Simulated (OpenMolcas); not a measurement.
# A workflow on C3H3 (SMILES C#C[CH2])

Aim: the energy (doublet C3H3, UHF/ANO-L-MB), then the energy (doublet C3H3, CASSCF(3,3)/ANO-L-VDZP), then a single-point energy (doublet C3H3, CASPT2(3,3)/ANO-L-VDZP), then the energy (singlet [C3H3]+, CASPT2(2,3)/ANO-L-VDZP) of C3H3. 

Program for the calculation: OpenMolcas 26.06.

1 further run of the same task is left out (set aside as unsound or not needed).

## Step 1: The molecule

The species is C3H3 (6 atoms), meant as a doublet with charge 0. SMILES: `C#C[CH2]`. Geometry: relaxed at GFN2-xTB.

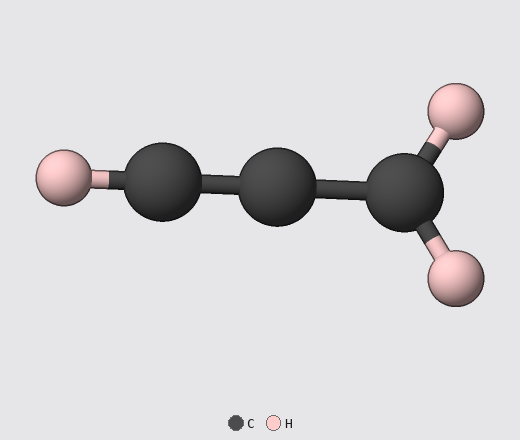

Viewed from a chosen angle; carbon dark grey, hydrogen pink.

## Step 2: The energy at UHF/ANO-L-MB (run 1)

Input file step1.inp:

```
&gateway
 coord
 6
 bohr
 C     -2.34853273    -1.13461046    -1.09464275
 C     -0.43544959    -0.21215955    -0.20153929
 C      1.68605144     0.81407512     0.78591820
 H     -3.99231100    -1.92891904    -1.86228730
 H      3.41832559     0.83408732    -0.27427485
 H      1.67189739     1.62752662     2.64680710
 basis
 ANO-L-MB
 group
 NoSym

&seward

&scf
 uhf
 spin
 2
 prorbitals
 1 1
```

Run with:

```console
export MOLCAS_MEM=1860
pymolcas step1.inp > step1.log
```

Output:

```text
--- Start Module: gateway ---
[...]
--- Stop Module: gateway /rc=_RC_ALL_IS_WELL_ ---
--- Start Module: seward ---
[...]
      Basis functions           18
--- Stop Module: seward /rc=_RC_ALL_IS_WELL_ ---
--- Start Module: scf ---
[...]
       Convergence after  16 Iterations
[...]
::    Total SCF energy                               -114.9731035587
[...]
      Total spin, S                                     0.6089099062
[...]
      Total electronic charge=   21.000000
      Total            charge=   -0.000000
[...]
      Dipole Moment (debye):
      Origin of the operator (angstrom)=   -0.1637   -0.0794   -0.0761
                   X=  1.7330E-01               Y=  8.5175E-02               Z=  7.9485E-02           Total=  2.0882E-01
      Quadrupole Moment (debye*angstrom):
[...]
--- Stop Module: scf /rc=_RC_ALL_IS_WELL_ ---
[...]
```

Run time: 1.9 s. Hardware: 1 thread of Arm Neoverse V2, shared host; peak memory 0.37 GiB.

## Step 3: A single-point energy at CASSCF(3,3)/ANO-L-VDZP (run 2)

Input file step2.inp:

```
>>> EXPORT MOLCAS_PRINT=2
&GATEWAY
COORD
6
bohr
C     -2.34853273    -1.13461046    -1.09464275
C     -0.43544959    -0.21215955    -0.20153929
C      1.68605144     0.81407512     0.78591820
H     -3.99231100    -1.92891904    -1.86228730
H      3.41832559     0.83408732    -0.27427485
H      1.67189739     1.62752662     2.64680710
BASIS=ANO-L-MB
GROUP=NoSym
&SEWARD
&RASSCF
FILEORB=$CurrDir/step1.UnaOrb
SPIN=2
NACTEL=3 0 0
INACTIVE=9
RAS2=3
ORBLISTING=Nothing
>>> COPY $Project.RunFile RUNFIL1
>>> COPY $Project.RasOrb INPORB
&GATEWAY
COORD
6
bohr
C     -2.34853273    -1.13461046    -1.09464275
C     -0.43544959    -0.21215955    -0.20153929
C      1.68605144     0.81407512     0.78591820
H     -3.99231100    -1.92891904    -1.86228730
H      3.41832559     0.83408732    -0.27427485
H      1.67189739     1.62752662     2.64680710
BASIS=ANO-L-VDZP
GROUP=NoSym
&SEWARD
>>> COPY $Project.RunFile RUNFIL2
&EXPBAS
&RASSCF
FILEORB=$Project.ExpOrb
SPIN=2
NACTEL=3 0 0
INACTIVE=9
RAS2=3
ORBLISTING=Nothing
ORBAPPEAR=Compact
```

Run with:

```console
export MOLCAS_MEM=1860
pymolcas step2.inp > step2.log
```

Output:

```text
[...]
      Basis functions           18
[...]
      Number of active orbitals                  3
[...]
      Spin quantum number                      0.5
[...]
      Active orbitals                            3
[...]
      Number of CSFs                             8
[...]
      Number of root(s) required                 1
[...]
      Convergence after  5 iterations
[...]
      printout of CI-coefficients larger than  0.05 for root  1
      energy=    -114.986908
      conf/sym  111     Coeff  Weight
             1  2u0  -0.97247 0.94570
             4  udu   0.16853 0.02840
             6  uud   0.09728 0.00946
             8  0u2  -0.12119 0.01469
      Natural orbitals and occupation numbers for root  1
      sym 1:   1.930238   1.000091   0.069671
      ************************************************************************************************************************
      *                                                    Final results                                                     *
[...]
::    RASSCF root number  1 Total energy:   -114.98690751
[...]
      Basis functions           57
[...]
      Convergence after 11 iterations
[...]
      Natural orbitals and occupation numbers for root  1
      sym 1:   1.933713   1.000136   0.066150
      ************************************************************************************************************************
      *                                                    Final results                                                     *
[...]
::    RASSCF root number  1 Total energy:   -115.29162290
[...]
      Dipole Moment (debye):
      Origin of the operator (angstrom)=   -0.1637   -0.0794   -0.0761
                   X=  1.9486E-01               Y=  9.5316E-02               Z=  8.9084E-02           Total=  2.3450E-01
      Quadrupole Moment (debye*angstrom):
[...]
```

It took 6.3 s on 1 thread of Arm Neoverse V2, shared host; peak memory 0.39 GiB.

Run 3 isn't shown in full; the table further down has it.

## Step 4: The singlet cation: a single-point energy at CASPT2(2,3)/ANO-L-VDZP (ipea shift 0.25 Eh, pt2 variant SS) (run 4)

Input file step4.inp:

```
>>> EXPORT MOLCAS_PRINT=2

&GATEWAY
  Coord
  6
  angstrom
  C       -1.242790      -0.600410      -0.579260
  C       -0.230430      -0.112270      -0.106650
  C        0.892220       0.430790       0.415890
  H       -2.112640      -1.020740      -0.985480
  H        1.808900       0.441380      -0.145140
  H        0.884730       0.861250       1.400630
  Basis=ANO-L-VDZP
  Group=NoSym

&SEWARD

&RASSCF
  FileOrb=$CurrDir/step2.RasOrb
  Spin=1
  Nactel=2 0 0
  Inactive=9
  Ras2=3
  OrbListing=Nothing
  OrbAppear=Compact

&CASPT2
  Imaginary=0.2
```

Run with:

```console
export MOLCAS_MEM=1860
pymolcas step4.inp > step4.log
```

Output:

```text
--- Start Module: gateway ---
[...]
--- Stop Module: gateway /rc=_RC_ALL_IS_WELL_ ---
[...]
      Basis functions           57
[...]
--- Start Module: rasscf ---
[...]
      Number of active orbitals                  3
[...]
      Spin quantum number                      0.0
[...]
      Active orbitals                            3
[...]
      Number of CSFs                             6
[...]
      Number of root(s) required                 1
[...]
      Convergence after 18 iterations
[...]
      printout of CI-coefficients larger than  0.05 for root  1
      energy=    -115.002479
      conf/sym  111     Coeff  Weight
             1  200  -0.97451 0.94967
             4  020   0.20940 0.04385
             6  002   0.08053 0.00649
      Natural orbitals and occupation numbers for root  1
      sym 1:   1.899333   0.087696   0.012971
      ************************************************************************************************************************
      *                                                    Final results                                                     *
[...]
::    RASSCF root number  1 Total energy:   -115.00247881
[...]
      Total electronic charge=   20.000000
      Total            charge=    1.000000
[...]
      Dipole Moment (debye):
      Origin of the operator (angstrom)=   -0.1637   -0.0794   -0.0761
                   X=  4.7520E-01               Y=  2.3123E-01               Z=  2.1947E-01           Total=  5.7223E-01
      Center of Charge (angstrom)
[...]
--- Stop Module: rasscf /rc=_RC_ALL_IS_WELL_ ---
[...]
--- Start Module: caspt2 ---
[...]
      E2 (Variational):          -0.3070062615
      Total energy:            -115.3094850761
[...]
      Reference weight:           0.89568
[...]
::    CASPT2 Root  1     Total energy:   -115.30948508
[...]
--- Stop Module: caspt2 /rc=_RC_ALL_IS_WELL_ ---
[...]
```

Wall time 5.1 s (1 thread of Arm Neoverse V2, shared host); peak memory 0.39 GiB.

## Step 5: All runs side by side

```
run                                                        level      active rule  inactive  partner  energy (Eh)  dipole moment (D) of the reference  wall time
  1                                                 UHF/ANO-L-MB                –         –     base  -114.973104                                0.21      1.9 s
  2                                       CASSCF(3,3)/ANO-L-VDZP  frontier window         9     base  -115.291623                                0.23      6.3 s
  3  CASPT2(3,3)/ANO-L-VDZP (ipea shift 0.25 Eh, pt2 variant SS)  frontier window         9     base  -115.627013                                0.23      4.8 s
  4  CASPT2(2,3)/ANO-L-VDZP (ipea shift 0.25 Eh, pt2 variant SS)  frontier window         9   cation  -115.309485                                   –      5.1 s
```

## Step 6: Results

| quantity | value |
| --- | --- |
| singlet cation: total energy | -115.30949 Eh |
| vertical ionisation energy (to the singlet cation) | 8.640 eV |

In words: The vertical ionisation energy comes to 8.64 eV (199 kcal/mol). Only the singlet of the ionised species was computed; a triplet could lie lower. In run 1 the basis is minimal, so the values are rough. Spin contamination of the reference: run 1 ⟨S²⟩ = 0.98. All runs together took 18 s, the longest 6.3 s.
